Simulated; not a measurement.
**NaScTeO: complex band structure**

Wanted: the relaxed cell of NaScTeO, its band edges and its decay constants. It is built by putting Te for part of the O in the NaScO2 structure of space group R-3m, with the volume rescaled by atomic radii. The parent structure comes from the Materials Project.

Program: an electronic-structure code. Level of theory: r2SCAN DFT, plane waves, PAW files, in the first sound run; inputs show where later runs differ. Results are calculated unless marked as measured.

The structure was built from a prototype and need not be the compound's stable phase.

## (1) The structure

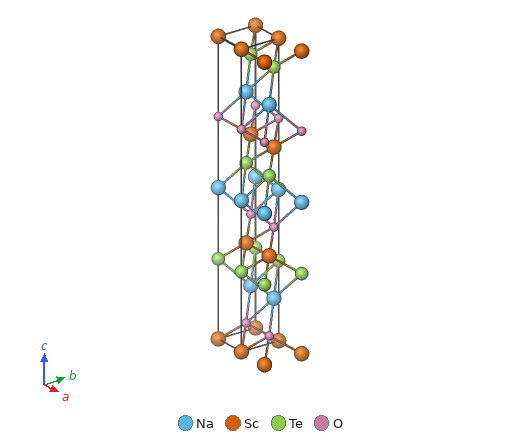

Start, viewed slightly off an axis; sodium blue, scandium orange, tellurium green, oxygen pink. 2×1×1 cells are drawn. This picture shows the conventional cell, with its axes. Bonds to atoms that aren't drawn are left out. Some periodic images of atoms are drawn too.

As a file:

```cif
data_structure
_symmetry_space_group_name_H-M 'P 1'
_symmetry_Int_Tables_number 1
_cell_length_a 6.1205
_cell_length_b 6.1205
_cell_length_c 6.1205
_cell_angle_alpha 32.269
_cell_angle_beta 32.269
_cell_angle_gamma 32.269
_cell_volume 58.09
loop_
_atom_site_label
_atom_site_type_symbol
_atom_site_fract_x
_atom_site_fract_y
_atom_site_fract_z
_atom_site_occupancy
Na1 Na 0.50000 0.50000 0.50000 1
Sc2 Sc 0.00000 0.00000 0.00000 1
Te3 Te 0.73536 0.73536 0.73536 1
O4 O 0.26464 0.26464 0.26464 1
```

## (2) Cell and atoms at rest

The substituted atoms don't fit the parent's cell, so cell and atoms relax together. A small smearing keeps the run stable in case the gap closes on the way.

Input file input.yaml:

```yaml
crystal:
  lattice:
    - [1.7008600704, 0.9819920195, 5.7968185149]
    - [-1.7008600704, 0.9819920195, 5.7968185149]
    - [0.0, -1.9639840391, 5.7968185149]
  atoms:
    - { symbol: Na, position: [0.5, 0.5, 0.5] }
    - { symbol: Sc, position: [0.0, 0.0, 0.0] }
    - { symbol: Te, position: [0.73536121, 0.73536121, 0.73536121] }
    - { symbol: O, position: [0.26463879, 0.26463879, 0.26463879] }
kpoints:
  mp_grid: { grid: [8, 8, 8] }
scf:
  occupations: { method: gaussian, width: 0.03 }
hamiltonian:
  xc: r2scan
output:
  forces: true
  stress: true
relax:
  f_tol: 0.02
  max_steps: 60
  cell: {}
```

On the command line:

```
$ dft run input.yaml --threads 2 --pin off --max-ram 4096MiB --backend cpu --events-out ev --progress --plain --runs-dir out
```

Numbers of over 12 decimals in the logs are rounded to 6 here.

The program printed:

```text
basis.fft_grid_basis auto: the FFT boxes are laid along the combinations [[1, 0, -1], [0, 1, -1], [0, 0, 1]] of the cell's own vectors, 3.402, 3.402 and 6.120 Å long. The dense box has 25×25×45 points. Along the cell's own vectors, as sized, it would have 45×45×45, 3.24 times as many. Of the 6 symmetry operations that the crystal satisfies within crystal.symmetry.tolerance (time reversal apart; of a slab, those that  [...]
Engine: dft, x86_64-unknown-linux-gnu
Pseudopotentials: kind: paw
Pseudopotential: Na, paw, valence charge 9, recommended cutoff 500 eV (meta_gga), Na.paw
Pseudopotential: Sc, paw, valence charge 11, recommended cutoff 500 eV (meta_gga), Sc.paw
Pseudopotential: Te, paw, valence charge 16, recommended cutoff 500 eV (meta_gga), Te.paw
Pseudopotential: O, paw, valence charge 6, recommended cutoff 500 eV (meta_gga), O.paw
Functional definition: r2SCAN
  parameter k0 = 0.174
  parameter k1 = 0.065
  parameter a1 = 4.9479
  exchange = r2scan_x(k0 = k0, k1 = k1, a1 = a1)
  correlation = r2scan_c
Crystal: 4 atoms, lattice volume = 58.092 Å³
Basis set: ecut = 500 eV, 1491 PW (Γ), FFT grids on a1−a3, a2−a3, a3, exchange–correlation on 100×100×180 points (64 copies of the dense FFT grid, shifted against one another)
Bands: 26, of which v1, the nominal top of the filled ones, is band 21 counted from 1 (20 counted from 0)
Symmetry: 6 space group operations
Space group: R3m (ITA 160), of the structure as read, at distance tolerance 3.9e-5 Å
k-points: 65 of 512 (time reversal used)
Non-local potential: Na, projectors of the file, l = 0: 3, l = 1: 2, l = 2: 1
Non-local potential: Sc, projectors of the file, l = 0: 3, l = 1: 2, l = 2: 3, l = 3: 1
Non-local potential: Te, projectors of the file, l = 0: 2, l = 1: 2, l = 2: 2, l = 3: 2
Non-local potential: O, projectors of the file, l = 0: 2, l = 1: 2, l = 2: 1
PAW form: soft (Blöchl's): semilocal exchange-correlation on the pseudo side does not see the compensation charge
PAW frozen core: Na, regenerated for the run's functional (the file was generated under x = pbe(κ = 0.804, μ = 0.219515), c = pbe(β = 0.066725))
PAW frozen core: Sc, regenerated for the run's functional (the file was generated under x = pbe(κ = 0.804, μ = 0.219515), c = pbe(β = 0.066725))
PAW frozen core: Te, regenerated for the run's functional (the file was generated under x = pbe(κ = 0.804, μ = 0.219515), c = pbe(β = 0.066725))
PAW frozen core: O, regenerated for the run's functional (the file was generated under x = pbe(κ = 0.804, μ = 0.219515), c = pbe(β = 0.066725))
PAW one-centre angular grid: Na, 302 points (default); XC on 339 of its mesh's 2595 points in the sphere
PAW one-centre angular grid: Sc, 590 points (default); XC on 160 Gauss nodes
PAW one-centre angular grid: Te, 590 points (default); XC on 160 Gauss nodes
PAW one-centre angular grid: O, 302 points (default); XC on 160 Gauss nodes
Initial density: superposition of atomic densities (neutral atoms: chi_scale 0, normalization atom), corrected by the library's trained network
Initial wavefunctions: pseudopotential atomic-orbital guess
Functional: x = r2scan, c = r2scan; τ floored in thin density (d = 2e-4 eV/Å³)
SCF iter   1: F=—  HF=-11191.442679 eV  |F-HF|=—  |Δ(HF+E_count)|=         —  Δρ=1.57e-2  dr2=2.27e-1  dr2_τ=1.00e-1  ethr=1.77e-3  ⟨swp⟩=6.3  Hψ=8272  notcnv=0
preconditioner: auto → Resta (q_TF=auto, 2.585 Å⁻¹)  ε∞=4.5  [insulator: Δε(μ)=1.505 eV  Ē_g=10.403 eV  σ=0.030 eV  W_gap=1.00  n_scr=22 (ndim 8)  ℏωp=19.5 eV  f_vac=0.020  D(μ)=0.00/eV (n_scr^D=0)  ε∞_Penn≈4.5]
SCF iter   2: F=—  HF=-11191.580403 eV  |F-HF|=—  |Δ(HF+E_count)|=   1.38e-1  Δρ=7.21e-3  dr2=2.05e-2  dr2_τ=6.55e-3  ethr=5.41e-4  ⟨swp⟩=2.9  Hψ=3121  notcnv=0  defer=65
SCF iter   3: F=—  HF=-11191.579041 eV  |F-HF|=—  |Δ(HF+E_count)|=   1.36e-3  Δρ=2.82e-3  dr2=7.19e-3  dr2_τ=3.89e-4  ethr=4.88e-5  ⟨swp⟩=2.0  Hψ=2405  notcnv=0
automatic band count: iteration 3 solves 25 bands in place of 26: the levels show a gap, and the empty bands left out lie too high to hold charge; the band table lists the bands solved (type scf.n_extra_bands for more)
SCF iter   4: F=—  HF=-11191.578585 eV  |F-HF|=—  |Δ(HF+E_count)|=   4.56e-4  Δρ=1.18e-3  dr2=6.99e-4  dr2_τ=8.65e-5  ethr=1.71e-5  ⟨swp⟩=2.0  Hψ=2250  notcnv=0
SCF iter   5: F=—  HF=-11191.578624 eV  |F-HF|=—  |Δ(HF+E_count)|=   3.94e-5  Δρ=2.58e-4  dr2=4.06e-5  dr2_τ=2.39e-6  ethr=1.66e-6  ⟨swp⟩=2.0  Hψ=2145  notcnv=0
SCF iter   6: F=—  HF=-11191.578636 eV  |F-HF|=—  |Δ(HF+E_count)|=   1.15e-5  Δρ=7.01e-5  dr2=3.57e-6  dr2_τ=1.60e-7  ethr=9.66e-8  ⟨swp⟩=2.0  Hψ=2398  notcnv=0
SCF iter   7: F=—  HF=-11191.578636 eV  |F-HF|=—  |Δ(HF+E_count)|=   3.38e-7  Δρ=1.81e-5  dr2=2.59e-7  dr2_τ=1.29e-8  ethr=8.50e-9  ⟨swp⟩=2.0  Hψ=2855  notcnv=0
SCF iter   8: F=-11191.578636 eV  HF=-11191.578636 eV  |F-HF|=8.28e-9  |Δ(HF+E_count)|=   5.58e-8  Δρ=6.13e-6  dr2=2.12e-8  dr2_τ=1.17e-9  ethr=2.38e-10  ⟨swp⟩=5.0  Hψ=6298  notcnv=0
SCF 1 converged in 8 iterations: F = -11191.578636 eV  dr2 = 2.12e-8
  greatest PAW one-centre occupation: 1.002 electrons in one spin orbital (limit 2), on the Sc atom at site 1 (counted from 0), in its partial waves of l = 1
relax step   1: F+E_penalty+E_count = -11191.57863609 eV  Δ(F+E_penalty+E_count) = +0.000e0 eV  max|allowed force component| = 1.359e1 eV/Å  Δτ_max = 0.0000 Å  P = +58.272 GPa  Ω = 58.092 Å³  (8 SCF iters, dr2 threshold 1.00e-7 eV, accepted)
Crystal: 4 atoms, lattice volume = 62.390 Å³
Basis set: ecut = 500 eV, 1575 PW (Γ), FFT grids on a1−a3, a2−a3, a3, exchange–correlation on 100×100×180 points (64 copies of the dense FFT grid, shifted against one another)
Initial density: handed on by an earlier stage of this run
Initial wavefunctions: those handed on with the density
iter 1 solved again at ethr=1.37e-3 eV; its pass at ethr=3.10e-3 eV (dr2=5.76e-1 eV) is discarded
SCF iter   1: F=—  HF=-11195.191289 eV  |F-HF|=—  |Δ(HF+E_count)|=         —  Δρ=2.52e-2  dr2=5.75e-1  dr2_τ=2.72e0  ethr=1.37e-3  ⟨swp⟩=1.0  Hψ=9512  notcnv=0
automatic band count: iteration 1 solves 25 bands in place of 26: the levels show a gap, and the empty bands left out lie too high to hold charge; the band table lists the bands solved (type scf.n_extra_bands for more)
preconditioner: auto → Resta (q_TF=auto, 2.554 Å⁻¹)  ε∞=5.9  [insulator: Δε(μ)=0.839 eV  Ē_g=7.923 eV  σ=0.030 eV  W_gap=1.00  n_scr=22 (ndim 8)  ℏωp=17.6 eV  f_vac=0.005  D(μ)=0.00/eV (n_scr^D=0)  ε∞_Penn≈5.9]
SCF iter   2: F=—  HF=-11195.638183 eV  |F-HF|=—  |Δ(HF+E_count)|=   4.47e-1  Δρ=1.15e-2  dr2=7.35e-2  dr2_τ=1.15e-2  ethr=1.37e-3  ⟨swp⟩=3.0  Hψ=2895  notcnv=0
[...]
SCF iter   2: F=—  HF=-11197.118809 eV  |F-HF|=—  |Δ(HF+E_count)|=   4.51e-1  Δρ=8.94e-3  dr2=4.21e-2  dr2_τ=5.32e-3  ethr=4.97e-4  ⟨swp⟩=3.0  Hψ=3323  notcnv=0
SCF iter   3: F=—  HF=-11197.115692 eV  |F-HF|=—  |Δ(HF+E_count)|=   3.12e-3  Δρ=4.12e-3  dr2=1.15e-2  dr2_τ=8.48e-4  ethr=1.00e-4  ⟨swp⟩=2.0  Hψ=2617  notcnv=0
SCF iter   4: F=—  HF=-11197.114743 eV  |F-HF|=—  |Δ(HF+E_count)|=   9.49e-4  Δρ=6.19e-4  dr2=3.96e-4  dr2_τ=3.43e-5  ethr=2.73e-5  ⟨swp⟩=2.1  Hψ=2265  notcnv=0
SCF iter   5: F=—  HF=-11197.114756 eV  |F-HF|=—  |Δ(HF+E_count)|=   1.30e-5  Δρ=2.85e-4  dr2=5.95e-5  dr2_τ=5.50e-6  ethr=9.42e-7  ⟨swp⟩=2.0  Hψ=2309  notcnv=0
SCF iter   6: F=—  HF=-11197.114761 eV  |F-HF|=—  |Δ(HF+E_count)|=   5.18e-6  Δρ=1.09e-4  dr2=1.01e-5  dr2_τ=7.00e-7  ethr=1.42e-7  ⟨swp⟩=2.0  Hψ=2061  notcnv=0
SCF iter   7: F=—  HF=-11197.114761 eV  |F-HF|=—  |Δ(HF+E_count)|=   5.83e-7  Δρ=2.73e-5  dr2=5.90e-7  dr2_τ=5.04e-8  ethr=2.40e-8  ⟨swp⟩=2.3  Hψ=2355  notcnv=0
SCF iter   8: F=-11197.114761 eV  HF=-11197.114761 eV  |F-HF|=1.05e-8  |Δ(HF+E_count)|=   1.84e-7  Δρ=7.77e-6  dr2=3.23e-8  dr2_τ=4.40e-9  ethr=9.52e-10  ⟨swp⟩=4.2  Hψ=5536  notcnv=0
SCF 3 converged in 8 iterations: F = -11197.114761 eV  dr2 = 3.23e-8
relax step   3: F+E_penalty+E_count = -11197.11476091 eV  Δ(F+E_penalty+E_count) = -1.490e0 eV  max|allowed force component| = 1.263e0 eV/Å  Δτ_max = 0.1666 Å  P = +13.215 GPa  Ω = 66.414 Å³  energy of the carried Pulay correction = -2.937e-3 eV  (8 SCF iters, dr2 threshold 4.00e-7 eV, accepted)
[... from here on, the SCF cycles and remarks between the steps are left out ...]
relax step   4: F+E_penalty+E_count = -11197.48889847 eV  Δ(F+E_penalty+E_count) = -3.741e-1 eV  max|allowed force component| = 6.453e-1 eV/Å  Δτ_max = 0.0511 Å  P = +0.560 GPa  Ω = 75.320 Å³  energy of the carried Pulay correction = -5.678e-3 eV  (8 SCF iters, dr2 threshold 4.00e-7 eV, accepted)
relax step   5: F+E_penalty+E_count = -11197.54790330 eV  Δ(F+E_penalty+E_count) = -5.900e-2 eV  max|allowed force component| = 3.329e-1 eV/Å  Δτ_max = 0.0413 Å  P = -0.020 GPa  Ω = 75.509 Å³  energy of the carried Pulay correction = -5.733e-3 eV  (7 SCF iters, dr2 threshold 4.00e-7 eV, accepted)
relax step   6: F+E_penalty+E_count = -11197.55488007 eV  Δ(F+E_penalty+E_count) = -6.977e-3 eV  max|allowed force component| = 1.690e-1 eV/Å  Δτ_max = 0.0137 Å  P = -0.066 GPa  Ω = 75.795 Å³  energy of the carried Pulay correction = -5.814e-3 eV  (6 SCF iters, dr2 threshold 4.00e-7 eV, accepted)
relax step   7: F+E_penalty+E_count = -11197.55804221 eV  Δ(F+E_penalty+E_count) = -3.162e-3 eV  max|allowed force component| = 6.713e-2 eV/Å  Δτ_max = 0.0212 Å  P = -0.053 GPa  Ω = 75.826 Å³  energy of the carried Pulay correction = -5.823e-3 eV  (7 SCF iters, dr2 threshold 4.00e-7 eV, accepted)
relax step   8: F+E_penalty+E_count = -11197.55839459 eV  Δ(F+E_penalty+E_count) = -3.524e-4 eV  max|allowed force component| = 9.981e-3 eV/Å  Δτ_max = 0.0077 Å  P = -0.024 GPa  Ω = 75.921 Å³  energy of the carried Pulay correction = -5.850e-3 eV  (5 SCF iters, dr2 threshold 2.82e-7 eV, accepted)
relax step   9: F+E_penalty+E_count = -11197.57178187 eV  Δ(F+E_penalty+E_count) = -1.339e-2 eV  max|allowed force component| = 9.958e-3 eV/Å  Δτ_max = 0.0000 Å  P = +0.156 GPa  Ω = 75.921 Å³  stress off target by 3.11e-1 GPa  SCF on the basis re-selected at this cell (its energy is not comparable with the rows above)  (9 SCF iters)
relax step  10: F+E_penalty+E_count = -11197.57193853 eV  Δ(F+E_penalty+E_count) = -1.567e-4 eV  max|allowed force component| = 3.667e-3 eV/Å  Δτ_max = 0.0020 Å  P = -0.010 GPa  Ω = 76.152 Å³  energy of the carried Pulay correction = -6.731e-5 eV  (5 SCF iters, dr2 threshold 2.41e-7 eV, accepted)
iter 1 solved again at ethr=6.19e-8 eV; its pass at ethr=3.10e-3 eV (dr2=2.60e-5 eV) is discarded
SCF iter   1: F=—  HF=-11197.572007 eV  |F-HF|=—  |Δ(HF+E_count)|=         —  Δρ=1.86e-5  dr2=4.95e-8  dr2_τ=3.61e-8  ethr=6.19e-8  ⟨swp⟩=3.9  Hψ=12100  notcnv=0
preconditioner: auto → Resta (q_TF=auto, 2.471 Å⁻¹)  ε∞=5.9  [insulator: Δε(μ)=0.216 eV  Ē_g=7.201 eV  σ=0.030 eV  W_gap=1.00  n_scr=22 (ndim 8)  ℏωp=15.9 eV  f_vac=0.034  D(μ)=0.00/eV (n_scr^D=0)  ε∞_Penn≈5.9]
SCF iter   2: F=—  HF=-11197.572009 eV  |F-HF|=—  |Δ(HF+E_count)|=   1.76e-6  Δρ=9.80e-6  dr2=2.01e-8  dr2_τ=1.97e-8  ethr=1.18e-10  ⟨swp⟩=2.4  Hψ=3042  notcnv=0
SCF iter   3: F=—  HF=-11197.572009 eV  |F-HF|=—  |Δ(HF+E_count)|=   3.29e-7  Δρ=2.43e-6  dr2=4.30e-9  dr2_τ=6.22e-10  ethr=4.79e-11  ⟨swp⟩=2.0  Hψ=2348  notcnv=0
SCF iter   4: F=—  HF=-11197.572009 eV  |F-HF|=—  |Δ(HF+E_count)|=   5.19e-9  Δρ=1.37e-6  dr2=5.74e-10  dr2_τ=3.73e-10  ethr=1.02e-11  ⟨swp⟩=2.0  Hψ=2175  notcnv=0
SCF iter   5: F=—  HF=-11197.572009 eV  |F-HF|=—  |Δ(HF+E_count)|=   5.60e-9  Δρ=3.16e-7  dr2=6.11e-11  dr2_τ=1.81e-11  ethr=1.37e-12  ⟨swp⟩=2.0  Hψ=2210  notcnv=0
SCF iter   6: F=-11197.572009 eV  HF=-11197.572009 eV  |F-HF|=3.64e-12  |Δ(HF+E_count)|=  2.22e-10  Δρ=8.93e-8  dr2=5.51e-12  dr2_τ=6.38e-13  ethr=1.00e-12  ⟨swp⟩=4.4  Hψ=5606  notcnv=0
SCF 11 converged in 6 iterations: F = -11197.572009 eV  dr2 = 5.51e-12
relax step  11: F+E_penalty+E_count = -11197.57200899 eV  Δ(F+E_penalty+E_count) = -7.046e-5 eV  max|allowed force component| = 3.706e-3 eV/Å  Δτ_max = 0.0000 Å  P = -0.010 GPa  Ω = 76.152 Å³  stress off target by 1.30e-2 GPa  SCF on the basis re-selected at this cell (its energy is not comparable with the rows above)  (6 SCF iters)
basis re-selected at this cell: Δ(F+E_penalty+E_count) = -7.046e-5 eV, ΔP = -0.000 GPa vs the last step (what re-selecting the basis moved, of the pressure what is left beyond the Pulay correction that the steps carried, after the strain that the cell walked since its last selection, with what the two solves' SCF thresholds leave and, on support functions, any second-order correction that the steps lacked; it is no m [...]
SCF converged after 6 iterations
Free energy (F): -11197.572009 eV
Harris-Foulkes:  -11197.572009 eV  (|F-HF|=3.64e-12)
Internal energy: -11197.572009 eV  (E = F + TS)
E sigma→0 (E₀):  -11197.572009 eV
Fermi energy:    10.174644 eV
--- Per-component energies (eV) ---
  E_band       = -630.048550
  E_kinetic    = 740.820454
  E_local      = -3508.272930  (includes V_loc(G=0)·N_el)
  E_nonlocal   = -66.940624
  E_hartree    = 1598.558987
  E_xc         = -329.050442
  E_vxc        = -419.181266  (∫ρ·V_xc dr)
  E_paw        = -6077.368436  (= ΣΔE_a)
  E_vpaw       = -601.769244  (= ΣTr[D̂ρ^β])
  E_aug_tail   = 0.000963  (compensation charges beyond the density's cutoff)
  E_vtau       = 28.176141  (kinetic-family band-sum trace: ∫τ·v_τ [+ j·A + Jᵃ·Aᵃ] dr)
  E_ewald      = -3555.308137
  E_core_change = -0.011845  (= ΣΔE_core)
  E_smearing   = -0.000000  (= −TS)
  E_closure    = -0.000000  (closes the sum)
  Σ components = -11197.572009   (vs F -11197.572009, Δ=0.00e0)
--- Forces (eV/Å), atoms counted from 1 ---
  atom   1  Na     0.00000000     0.00000000    -0.00123555
  atom   2  Sc    -0.00000000    -0.00000000     0.00370015
  atom   3  Te     0.00000000     0.00000000    -0.00205629
  atom   4  O     -0.00000000     0.00000000    -0.00043128
  max |Σ_I F_I| component: 2.30e-5 eV/Å
--- Stress (GPa, compression-positive) ---
       -0.012959       0.000000       0.000000
        0.000000      -0.012959      -0.000000
        0.000000      -0.000000      -0.004744
  P = ⅓ Tr σ = -0.0102 GPa (-0.102 kbar)
--- Relaxed structure (9 steps of the walk, 9 accepted, 2 SCFs on fresh bases) ---
  F+E_penalty+E_count = -11197.57200899 eV   max|allowed force component| = 3.706e-3 eV/Å   (the final SCF, on the basis selected at the relaxed cell)
  cell:  # Å, volume = 76.1517 Å³
    - [1.812445, 1.046416, 6.692056]
    - [-1.812445, 1.046416, 6.692056]
    - [0, -2.092831, 6.692056]
  atoms:
    - { symbol: Na, position: [0.517930, 0.517930, 0.517930] }
    - { symbol: Sc, position: [-0.022863, -0.022863, -0.022863] }
    - { symbol: Te, position: [0.739381, 0.739381, 0.739381] }
    - { symbol: O, position: [0.265551, 0.265551, 0.265551] }
```

Elapsed: 92 s, on 2 threads of Intel Xeon Platinum 8488C (Sapphire Rapids), shared host; peak memory 0.66 GiB; 3 min of CPU time.

Step by step:

```csv
step,energy less that of the first step (eV),largest force component (eV/Å),pressure (GPa),volume (Å³)
1,0.0000,13.5946,58.27,58.09
2,-4.0463,6.3012,28.69,62.39
3,-5.5361,1.2626,13.21,66.41
4,-5.9103,0.6453,0.56,75.32
5,-5.9693,0.3329,-0.02,75.51
6,-5.9762,0.1690,-0.07,75.79
7,-5.9794,0.0671,-0.05,75.83
8,-5.9798,0.0100,-0.02,75.92
9*,-5.9931,0.0100,0.16,75.92
10,-5.9933,0.0037,-0.01,76.15
11*,-5.9934,0.0037,-0.01,76.15
```

Relaxation steps marked * repeat the geometry before them on a plane-wave basis chosen anew for their cell, so energy and pressure can jump there.

The run keeps the 6 symmetry operations that it works with, so distortions that break them were not tested.

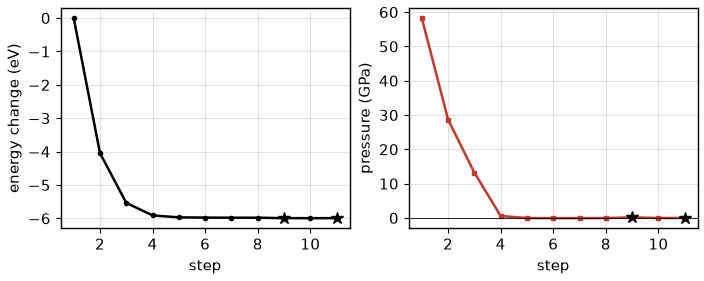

Energy and pressure along the relaxation. Stars mark steps on a basis chosen anew.

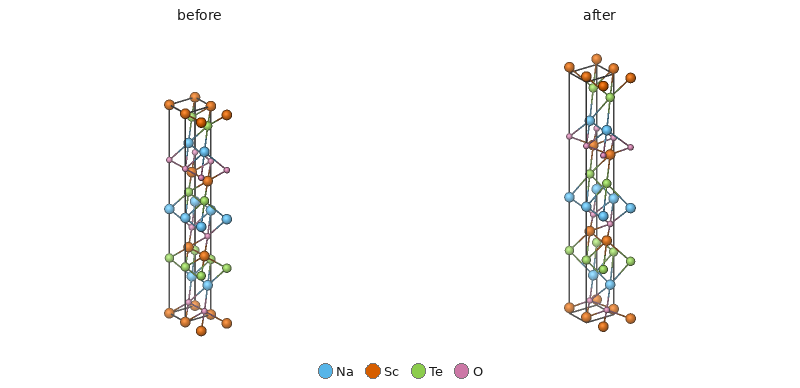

Before and after, at one scale. Bonds to atoms that aren't drawn are left out.

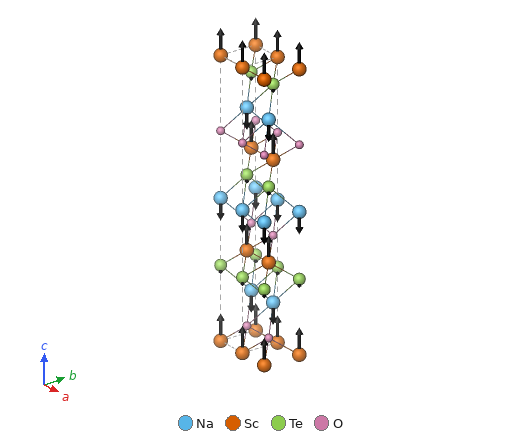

Displacements in the relaxation, exaggerated, measured against the changing cell; the longest in the cell stands for 0.46 Å. Bonds to atoms that aren't drawn are left out. 2×1×1 conventional cells are drawn. Some periodic images of atoms are drawn too.

```csv
cell as run,before,after,change
a (Å),6.120,7.012,+14.6 %
b (Å),6.120,7.012,+14.6 %
c (Å),6.120,7.012,+14.6 %
α (°),32.27,29.96,-7.2 %
β (°),32.27,29.96,-7.2 %
γ (°),32.27,29.96,-7.2 %
volume (Å³/atom),14.52,19.04,+31.1 %
```

The atoms that moved most (Å, as changes of fractional coordinates times the final cell):

```csv
atom,dx,dy,dz,length
Sc2,0.000,0.000,-0.459,0.459
Na1,0.000,0.000,0.360,0.360
Te3,0.000,0.000,0.081,0.081
O4,0.000,0.000,0.018,0.018
```

The relaxed structure:

```xyz
4
Lattice="1.8124 1.0464 6.6921 -1.8124 1.0464 6.6921 0.0000 -2.0928 6.6921" Properties=species:S:1:pos:R:3 pbc="T T T"
Na    0.0000    0.0000   10.3981
Sc    0.0000    0.0000   -0.4590
Te    0.0000    0.0000   14.8439
O     0.0000    0.0000    5.3313
```

This step gave:

| Property | Result |
| --- | --- |
| free energy | -11197.5720 eV |
| Fermi energy | 10.17 eV |
| pressure | -0.01022 GPa |

The largest force component on a free atom ends at 0.0037 eV/Å.

(Continued in part 2 of 3.)

[Logs are printed without paths, hosts, clocks, repeated set-up lines and the standing remarks that a program may print on its own settings, such as how far it seeks lower states.]

[Hosts, paths, dates, database ids (printed as entryN), source tags and the programs' standing remarks are cut or masked in the printed files.]
